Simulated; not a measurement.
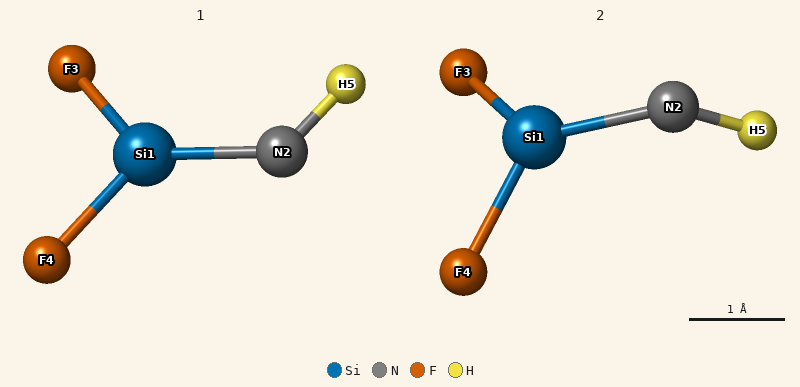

Two geometries of SiNHF2, drawn at one scale. One is the start of a relaxation, the other its converged end. A ball-and-stick model, seen at a tilt.

These are results of RKS PBE0-D4/def2-TZVP, not measurements. Set-up: force threshold 0.005 eV/Å; at most 200 steps.

Which of the two is the end point?

Answer. Structure 1 is the relaxed one. It is one of the separated products of a reaction. The energy falls by 20.5 kcal/mol in 20 accepted moves (23 points after the start). Largest force component: 3.2 eV/Å at the start, 0.00061 eV/Å at the end. The line search rejected the trial steps at points 7, 15, 22 of the run, counted from 0. The forces were under the threshold at step 11 (counted from 0), but the run went on from there. The atom that moves furthest after the best rigid fit is H5 (0.51 Å). By element the largest moves are H 0.51 Å, N 0.49 Å, Si 0.28 Å, F 0.27 Å. Among the contacts that change: Si1–F3 1.602 → 1.574 Å, Si1–N2 1.584 → 1.570 Å, N2–H5 1.004 → 1.010 Å. Among the angles between lasting bonds that change: N2–Si1–F3 126.7° → 134.2°, Si1–N2–H5 129.1° → 121.9°, N2–Si1–F4 126.7° → 121.3°.

Cost: a run of the PBE0-D4/def2-TZVP relaxation behind this (5 atoms in its input) needed 27 s of wall time on 4 threads of Arm Neoverse V2. The command was `dft run in.yaml --threads 4 --pin off --events-out ev --progress --plain --max-ram 9574MiB`. The host was shared, and the program was a development build.
